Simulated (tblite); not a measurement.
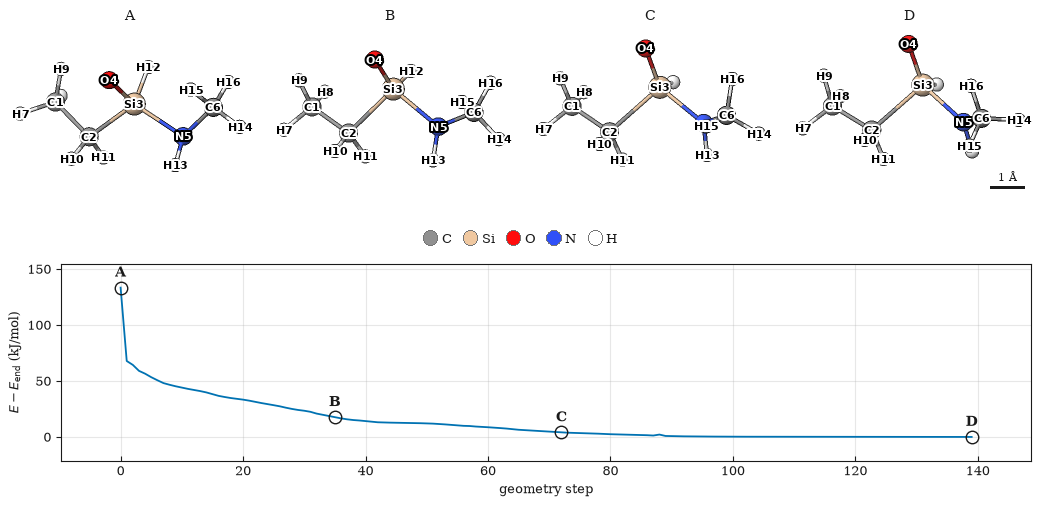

Frames of a relaxation of C₃H₁₀NOSi (multiplicity 2), marked on the history of the run. Style: ball-and-stick. Shown at a tilt.

These are results of tblite 0.8.0, GFN2-xTB geometry optimisation, gas phase, not measurements. 

Q: Describe the path.

A: The energy falls by 133.4 kJ/mol in 139 geometry steps. The largest move after the best rigid fit is that of H16, 1.82 Å. By element the largest moves are H 1.82 Å, O 1.57 Å, Si 0.77 Å, C 0.60 Å, N 0.46 Å. Among the contacts that change: Si3–O4 1.704 → 1.519 Å, C2–Si3 1.870 → 2.006 Å, C2–H10 1.117 → 1.083 Å, C1–H9 1.118 → 1.086 Å. Among the angles between lasting bonds that change: O4–Si3–H12 108.4° → 125.9°, Si3–N5–C6 107.0° → 123.5°, C2–Si3–N5 113.7° → 97.4°. Among other motions, groups turn about C1–C2 by about 40°. From step 0 to 35: H9 moves most (0.74 Å), energy −115.7 kJ/mol. From step 35 to 72: H16 moves most (0.92 Å), energy −13.6 kJ/mol. From step 72 to 139: H16 moves most (0.71 Å), energy −4.06 kJ/mol.

| step | E − E(0), kJ/mol |
| --- | --- |
| 0 | 0.00 |
| 1 | -65.51 |
| 2 | -69.03 |
| 3 | -74.32 |
| 4 | -76.85 |
| 5 | -79.97 |
| 6 | -82.70 |
| 7 | -85.26 |
| 8 | -86.76 |
| 9 | -88.11 |
| 10 | -89.28 |
| 17 | -97.69 |
| 24 | -104.02 |
| 30 | -109.96 |
| 37 | -117.62 |
| 44 | -120.57 |
| 51 | -121.45 |
| 58 | -124.06 |
| 64 | -126.38 |
| 71 | -128.93 |
| 78 | -130.44 |
| 85 | -131.62 |
| 91 | -132.76 |
| 98 | -133.08 |
| 105 | -133.17 |
| 112 | -133.19 |
| 119 | -133.23 |
| 125 | -133.29 |
| 132 | -133.33 |
| 139 | -133.36 |

Timing: the GFN2-xTB geometry optimisation behind this (16 atoms in its input) took 0.74 s of wall time on one thread of Arm Neoverse V2, with a peak memory of 0.18 GiB. The host was shared, so the time is rough.
